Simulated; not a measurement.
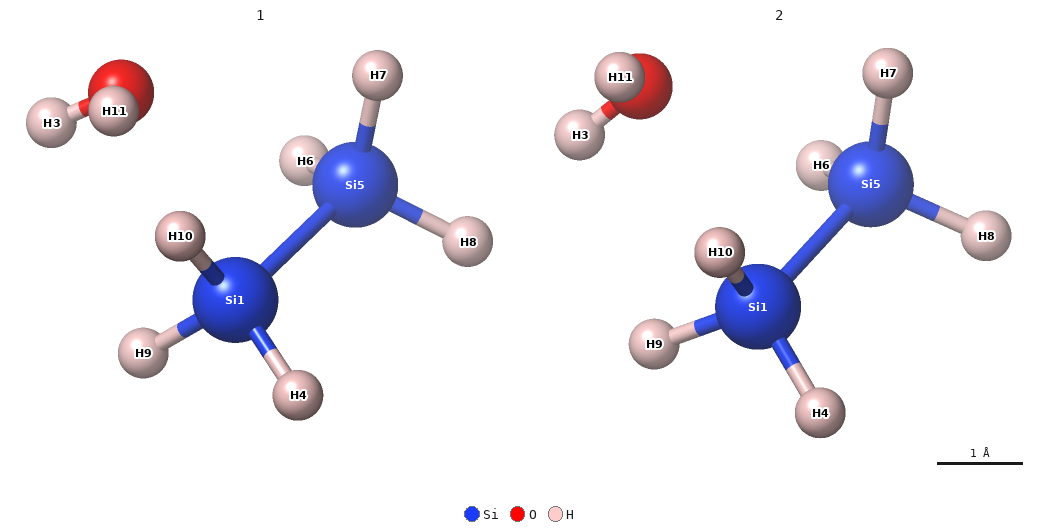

Two geometries of Si2H8O, drawn at one scale. One is the start of a relaxation, the other its converged end. A ball-and-stick model, seen at a tilt.

The calculation used RKS PBE/6-31G* in the program. Set-up: no spin polarisation; force threshold 0.03 eV/Å; at most 50 steps.

### Which one is relaxed?

Structure 2 is the relaxed one. The run was meant to prepare an end point of a later path (reaction) calculation, from a guessed geometry; whether the relaxed structure still is that end point isn't judged here. Over 8 accepted moves (10 points after the start) the energy falls by 2.07 kcal/mol. The largest force component goes from 0.62 to 0.0022 eV/Å. The line search rejected the trial steps at points 2, 5 of the run, counted from 0. The forces were under the threshold at step 7 (counted from 0), but the run went on from there. An H atom moves most after the best rigid fit: 0.45 Å. By element the largest moves are H 0.45 Å, O 0.14 Å, Si 0.10 Å. Some distances before and after: H–Si 1.478 → 1.504 Å, H–O 0.992 → 0.978 Å. The run took 23 s on 1 thread of Arm Neoverse V2 (shared host), peak memory 0.11 GiB.
